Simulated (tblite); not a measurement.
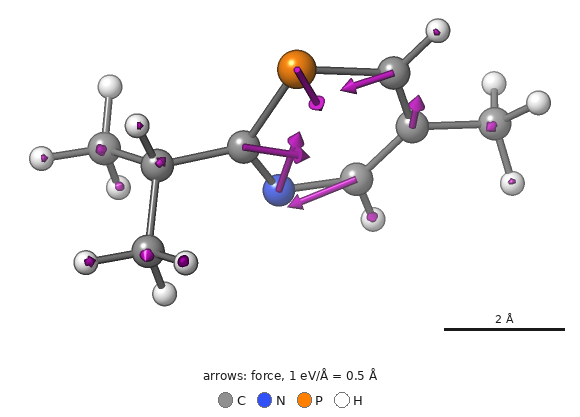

Starting geometry of C₈H₁₂NP with the computed forces as purple arrows. Style: ball-and-stick. Shown from a free direction.

All numbers below come from GFN2-xTB geometry optimisation, gas phase in tblite 0.8.0. 

**What follows when this structure is relaxed?**

It isn't relaxed: the largest force vector, on the N atom, is 2.73 eV/Å. The final displacements follow the starting forces only in part (cosine between the two patterns 0.37). Over 44 geometry steps the energy falls by 10.9 kcal/mol. The largest move after the best rigid fit is that of an H atom, 0.13 Å. Largest moves by element: H 0.13 Å, C 0.12 Å, P 0.07 Å, N 0.04 Å. Some distances before and after: C–P 1.849 → 1.758 Å, C–P 1.824 → 1.734 Å, C–N 1.377 → 1.312 Å, C–C 1.403 → 1.384 Å. Bond angles that change, for instance: C–C–N 129.7° → 126.3°, N–C–H 111.1° → 114.4°, N–C–P 123.2° → 126.4°.

Cost: the GFN2-xTB geometry optimisation behind this (22 atoms in its input) took 0.44 s (wall time) on one thread of Intel Xeon Platinum 8375C, with a peak memory of 0.18 GiB. The host was shared, so the time is rough.
